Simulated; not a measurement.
## What a change does: single-point calculation on CH3AlBCl

System: CH3AlBCl, SMILES [AlH2][CH]=BCl.
Method of run A: RKS wB97M-V/def2-TZVPP.

The geometry comes from this level: PBE0-D4/def2-TZVP. Text and figures count atoms from 1; the logs count them from 0 in places.

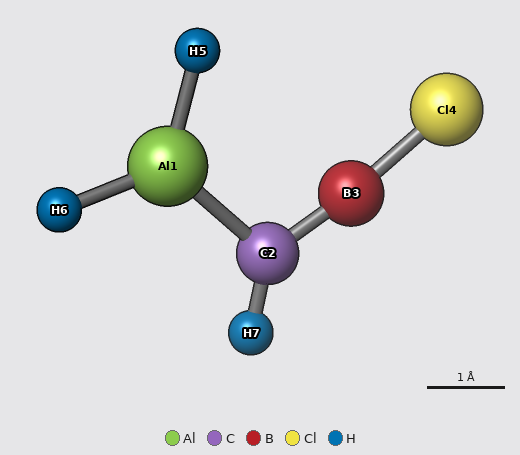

Figure 1. The structure as given in the input (ball-and-stick view, seen at a tilt; atoms are numbered from 1 in the order of the input). Sticks mark near contacts. Bond lengths as drawn: Al–C 1.92 Å, Al–H 1.58 to 1.59 Å, B–C 1.37 Å, B–Cl 1.68 Å and C–H 1.08 Å.

**Input, run A**
```yaml
crystal:
  periodic: [false, false, false]
  atoms:
    - {symbol: Al, position_ang: [-0.336270, 1.129162, 0.240018]}
    - {symbol: C, position_ang: [0.470404, -0.574152, 0.594061]}
    - {symbol: B, position_ang: [0.282676, -1.315014, -0.539989]}
    - {symbol: Cl, position_ang: [-0.031000, -2.085370, -2.002192]}
    - {symbol: H, position_ang: [-1.015875, 1.345114, -1.178884]}
    - {symbol: H, position_ang: [-0.314246, 2.267441, 1.342311]}
    - {symbol: H, position_ang: [0.944311, -0.767180, 1.544676]}
basis:
  gaussian: {orbitals: def2-TZVPP}
hamiltonian: {xc: {name: wB97M-V}}
```

Launched with:
```bash
dft run in.yaml --threads 2 --pin off --events-out ev --progress --plain --max-ram 4352MiB
```

Hardware: 2 threads of Arm Neoverse V2, 23 GiB of memory available, shared host.

**Output (run A)**
```
Functional definition: wB97M-V
  parameter omega = 0.3/bohr
  parameter cx = 0.15
  parameter cx01 = 1.007
  parameter cx10 = 0.259
  parameter css00 = 0.443
  parameter css04 = -1.437
  parameter css10 = -4.535
  parameter css20 = -3.390
  parameter css43 = 4.278
  parameter cos00 = 1.000
  parameter cos10 = 1.358
  parameter cos20 = 2.924
  parameter cos21 = -8.812
  parameter cos60 = -1.390
  parameter cos61 = 9.142
  parameter b = 6.0
  parameter c = 0.01
  gx(w, u) = 1 - cx + cx01*u + cx10*w
  gss(w, u) = css00 + css04*u^4 + css10*w + css20*w^2 + css43*w^4*u^3
  gos(w, u) = cos00 + cos10*w + (cos20 + cos21*u)*w^2 + (cos60 + cos61*u)*w^6
  exchange = spin_sum(e_x_unif_sr(omega)*gx(b97_w, b97_u_x)) + cx*exact_x_sr(omega) + exact_x_lr(omega)
  correlation = spin_sum(e_c_pw_mod_same_spin*gss(b97_w, b97_u_same))
      + integral(e_c_pw_mod_opposite_spin*gos(b97_w_opposite, b97_u_opposite)) + vv10(b, c)
1108 factors; their error is unknown
251 factors; integrals over basis functions are off by at most 2.4e-5 eV
mean field evaluation 1: about -20874.5749 eV, gradient 5.1e1 eV
mean field evaluation 2: about -20874.3396 eV, gradient 4.9e1 eV
mean field evaluation 4: about -20880.6198 eV, gradient 1.8e0 eV
mean field evaluation 8: about -20880.6351 eV, gradient 4.8e-2 eV
mean field evaluation 16: about -20880.6547 eV, gradient 5.3e-5 eV
mean field -20880.65474903 eV, -767.3499086108 hartree, gradient 5.3e-5 eV, S^2 0.000000; 0 other end points of the search recorded, 0 dependent functions left out
reference -20880.65480187 eV, -767.3499105525 hartree; 22, 22 occupied and 166, 166 virtual orbitals, 1108 factors
Total energy: -20880.65480187 eV, -767.3499105525 hartree
```

The input of run B differs as follows (lines with − go, lines with + come):
```diff
-    - {symbol: Al, position_ang: [-0.336270, 1.129162, 0.240018]}
-    - {symbol: C, position_ang: [0.470404, -0.574152, 0.594061]}
-    - {symbol: B, position_ang: [0.282676, -1.315014, -0.539989]}
-    - {symbol: Cl, position_ang: [-0.031000, -2.085370, -2.002192]}
-    - {symbol: H, position_ang: [-1.015875, 1.345114, -1.178884]}
-    - {symbol: H, position_ang: [-0.314246, 2.267441, 1.342311]}
-    - {symbol: H, position_ang: [0.944311, -0.767180, 1.544676]}
+    - {symbol: Al, position_ang: [-0.334515, 1.128049, 0.243771]}
+    - {symbol: C, position_ang: [0.471281, -0.576772, 0.592494]}
+    - {symbol: B, position_ang: [0.280302, -1.313016, -0.543937]}
+    - {symbol: Cl, position_ang: [-0.037385, -2.077095, -2.008617]}
+    - {symbol: H, position_ang: [-1.014313, 1.348083, -1.174560]}
+    - {symbol: H, position_ang: [-0.310737, 2.263959, 1.348493]}
+    - {symbol: H, position_ang: [0.945367, -0.773207, 1.542357]}
```

Predict how the results change.

The energy is the same within 0.01 kcal/mol.

**Output (run B)**
```
Functional definition: wB97M-V
  parameter omega = 0.3/bohr
  parameter cx = 0.15
  parameter cx01 = 1.007
  parameter cx10 = 0.259
  parameter css00 = 0.443
  parameter css04 = -1.437
  parameter css10 = -4.535
  parameter css20 = -3.390
  parameter css43 = 4.278
  parameter cos00 = 1.000
  parameter cos10 = 1.358
  parameter cos20 = 2.924
  parameter cos21 = -8.812
  parameter cos60 = -1.390
  parameter cos61 = 9.142
  parameter b = 6.0
  parameter c = 0.01
  gx(w, u) = 1 - cx + cx01*u + cx10*w
  gss(w, u) = css00 + css04*u^4 + css10*w + css20*w^2 + css43*w^4*u^3
  gos(w, u) = cos00 + cos10*w + (cos20 + cos21*u)*w^2 + (cos60 + cos61*u)*w^6
  exchange = spin_sum(e_x_unif_sr(omega)*gx(b97_w, b97_u_x)) + cx*exact_x_sr(omega) + exact_x_lr(omega)
  correlation = spin_sum(e_c_pw_mod_same_spin*gss(b97_w, b97_u_same))
      + integral(e_c_pw_mod_opposite_spin*gos(b97_w_opposite, b97_u_opposite)) + vv10(b, c)
1108 factors; their error is unknown
251 factors; integrals over basis functions are off by at most 2.4e-5 eV
mean field evaluation 1: about -20874.5755 eV, gradient 5.1e1 eV
mean field evaluation 2: about -20874.3405 eV, gradient 4.9e1 eV
mean field evaluation 4: about -20880.6199 eV, gradient 1.8e0 eV
mean field evaluation 8: about -20880.6351 eV, gradient 4.8e-2 eV
mean field evaluation 16: about -20880.6547 eV, gradient 5.3e-5 eV
mean field -20880.65470145 eV, -767.3499068622 hartree, gradient 5.3e-5 eV, S^2 0.000000; 0 other end points of the search recorded, 0 dependent functions left out
reference -20880.65475428 eV, -767.3499088037 hartree; 22, 22 occupied and 166, 166 virtual orbitals, 1108 factors
Total energy: -20880.65475428 eV, -767.3499088037 hartree
```

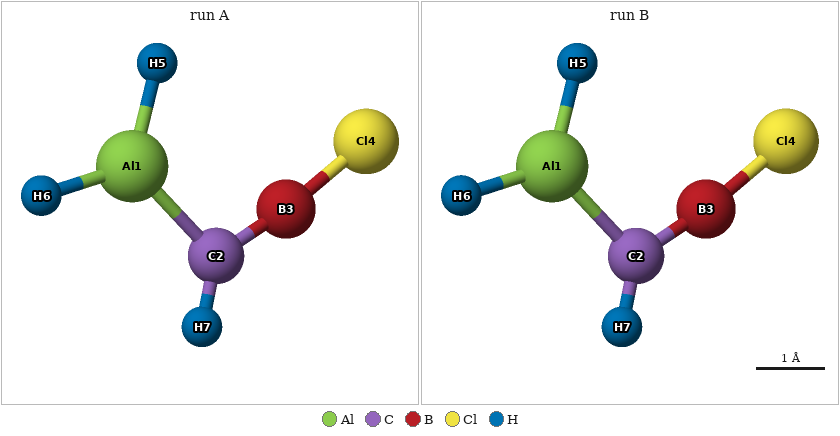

Figure 2. The two input geometries at one scale (ball-and-stick view, seen at a tilt). No atom moves by more than 0.005 Å after the best rigid fit.

**The two runs side by side**

| quantity | run A | run B |
| --- | --- | --- |
| outcome | converged | converged |
| total energy (hartree) | −767.349911 | −767.349909 |
| basis functions | 188 | 188 |
| wall time (shared host) | 7.5 s | 7.5 s |
